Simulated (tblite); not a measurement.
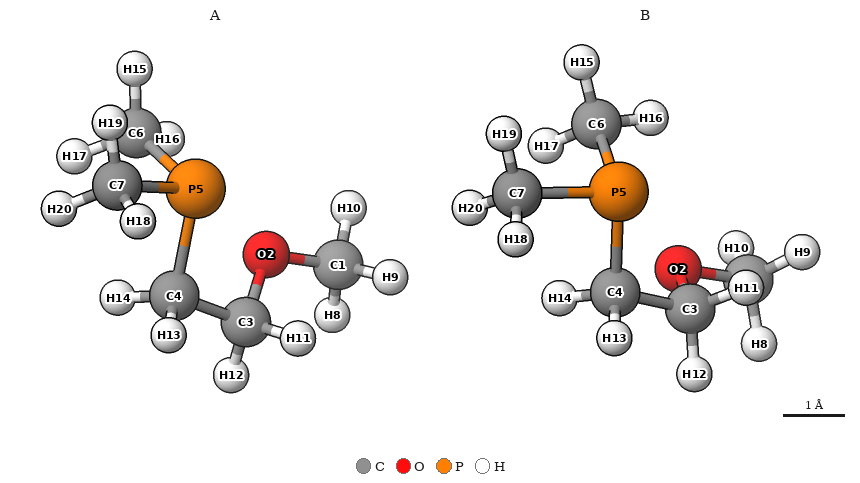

Two geometries of C₅H₁₃OP, drawn at one scale. One is the start of a relaxation, the other its converged end. The picture is a ball-and-stick view, seen from a free direction.

Method: GFN2-xTB geometry optimisation, gas phase (tblite 0.8.0). 

Which one is relaxed?

Answer. Structure A is the relaxed one. The largest move after the best rigid fit is that of H10, 1.28 Å. By element the largest moves are H 1.28 Å, C 0.62 Å, O 0.50 Å, P 0.49 Å. Near-neighbour distances that change, for instance: C1–O2 1.435 → 1.402 Å, O2–C3 1.438 → 1.408 Å, P5–C7 1.839 → 1.859 Å, C3–C4 1.539 → 1.519 Å. Bond angles that change, for instance: C3–C4–P5 113.3° → 106.8°, P5–C4–H13 105.4° → 109.9°, C4–C3–H12 108.3° → 112.3°. Groups turn about C3–C4 by about 35°, C4–P5 by about 25°. Over 137 geometry steps the energy falls by 0.132 eV.
